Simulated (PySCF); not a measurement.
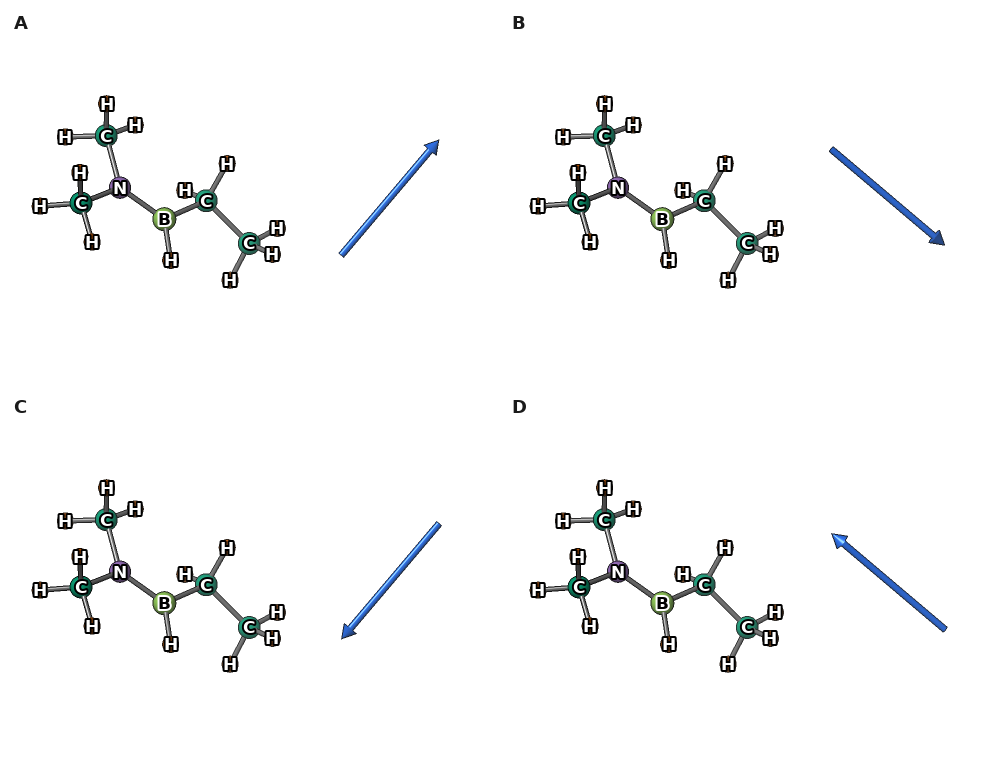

The same molecule four times, each with an arrow. The computed structure is the end point of a GFN2-xTB optimisation. No frequency run is at hand to confirm it as a minimum. Method: B3LYP/pcJ-1, gas phase (PySCF 2.14.0).

Which arrow points along the dipole moment, from the negative to the positive end?

Answer. D. The dipole moment is 1.92 D.

The geometry is semi-empirical. Around B such bond lengths and angles can be off by a tenth of an ångström or more and by several degrees, and values that hang on the shape move with them.

Run time: the B3LYP/pcJ-1 indirect spin-spin coupling run behind this (18 atoms in its input) took 62 s of wall time on one thread of Intel Xeon Platinum 8488C, with a peak memory of 1.1 GiB. The host was shared with other jobs.
